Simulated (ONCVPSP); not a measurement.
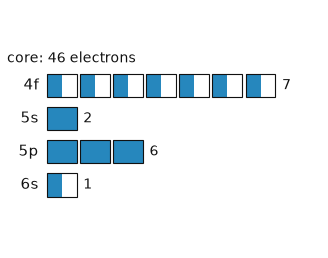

Figure 1. The valence shells of the reference configuration: a box for each of the 2l + 1 orbitals, shaded by the share of the shell that is filled, with the electron count at the right.

Run report: Eu, pseudopotential generation

System: europium (Eu, Z = 63), core [Kr] 4d10, reference valence 4f7 5s2 5p6 6s1 (an ion of charge +1), valence charge 17.
Method: ONCV potential, PBEsol, scalar-relativistic, made with ONCVPSP 4.0.1.

**Input file**
```
# ATOM AND REFERENCE CONFIGURATION
# atsym  z   nc   nv     iexc    psfile
  Eu 63.00    9    4  -116133      upf
#
#   n    l    f
    1    0    2.00
    2    0    2.00
    2    1    6.00
    3    0    2.00
    3    1    6.00
    3    2   10.00
    4    0    2.00
    4    1    6.00
    4    2   10.00
    4    3    7.00
    5    0    2.00
    5    1    6.00
    6    0    1.00
#
# PSEUDOPOTENTIAL AND OPTIMIZATION
# lmax
    3
#
#   l,   rc,      ep,       ncon, nbas, qcut
    0    1.75    0.00    5    9    6.70
    1    2.20    0.00    4    9    6.40
    2    2.00    0.21    4    8    5.00
    3    1.00    0.00    4    9   17.50
#
# LOCAL POTENTIAL
# lloc, lpopt,  rc(5),   dvloc0
    4    5    0.65    1.00
#
# VANDERBILT-KLEINMAN-BYLANDER PROJECTORs
# l, nproj, debl
    0    2    2.00
    1    2    0.80
    2    2    0.70
    3    1    3.50
#
# MODEL CORE CHARGE
# icmod, fcfact, rcfact
    3    4.00    1.65
#
# LOG DERIVATIVE ANALYSIS
# epsh1, epsh2, depsh
   -3.00    5.00    0.02
#
# OUTPUT GRID
# rlmax, drl
    6.00    0.01
#
# TEST CONFIGURATIONS
# ncnf
    4
# nvcnf
#   n    l    f
    4
    4    3    7.00
    5    0    2.00
    5    1    6.00
    6    0    2.00
#
    4
    4    3    7.00
    5    0    2.00
    5    1    6.00
    6    0    0.00
#
    4
    4    3    6.00
    5    0    2.00
    5    1    6.00
    6    0    0.00
#
    4
    4    3    6.00
    5    0    2.00
    5    1    6.00
    6    0    2.00
#
```

Command:
```bash
oncvpsp.x < Eu.dat > Eu.out
```

**Log (extracts)**
```
ONCVPSP  (Optimized Norm-Conservinng Vanderbilt PSeudopotential)
scalar-relativistic version 4.0.1

#   n    l    f        energy (Ha)
    1    0    2.00    -1.7770944E+03
    2    0    2.00    -2.9202240E+02
    2    1    6.00    -2.6022970E+02
    3    0    2.00    -6.4428614E+01
    3    1    6.00    -5.4536277E+01
    3    2   10.00    -4.1307824E+01
    4    0    2.00    -1.2963296E+01
    4    1    6.00    -9.7092810E+00
    4    2   10.00    -5.1779192E+00
    4    3    7.00    -3.2902195E-01
    5    0    2.00    -1.8728638E+00
    5    1    6.00    -1.1039817E+00
    6    0    1.00    -3.1316448E-01

Reference configufation results
  iterations    38
  all-electron total energy (Ha)   -1.08400815D+04

Begin loop to  construct optimized pseudo wave functions
and semi-local pseudopoentials for all angular momenta

Calculating optimized projector #   1

 for l=   0

    Fraction of norm inside rc  0.806694
    Optimizing pswf for qcut=   6.69 a_B^-1,  ecut=  22.39 Ha
    Residual kinetic energy error=  4.64D-05 Ha
 ERROR pspot:  first pseudo wave function has node,          program will stop
 ERROR pspot: try changing psp parameters for this l
```

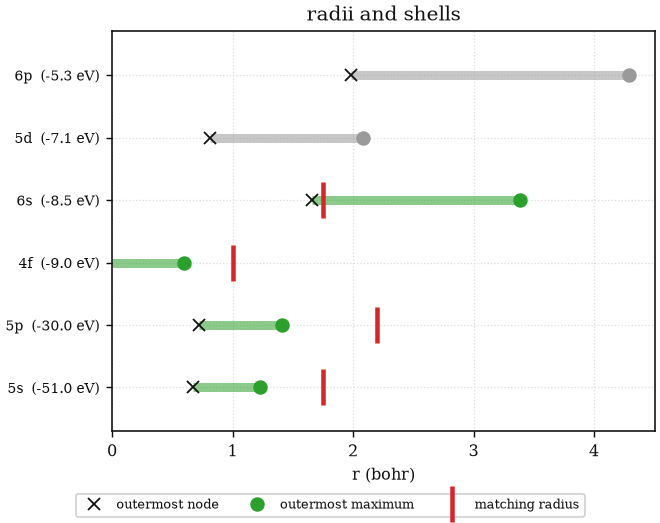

Figure 2. Outer shells of the all-electron reference atom: each bar runs from the outermost node (or the nucleus) to the outermost maximum of u(r); the tick is the radius chosen for the pseudo-wave. Shells without a tick have no pseudo-wave of their own. Levels, nodes and maxima are from ld1.x, scalar-relativistic.

- Radii against the shells: 5s: 1.75 bohr, outside the maximum; 5p: 2.20 bohr, outside the maximum; 4f: 1.00 bohr, outside the maximum; 6s: 1.75 bohr, between node and maximum.

**Outcome**

- outcome: ended with an error
- hardware: 1 CPU thread, shared host

**What went wrong**

The generator stopped with the message “ERROR pspot: first pseudo wave function has node, program will stop”. In words: the optimised pseudo-wave of the first projector has a node, so the radial equation cannot be inverted for a potential. It was at work on the s channel when it stopped.

The ONCVPSP run behind this lasted 0.3 s of wall time on one thread (processor not recorded).
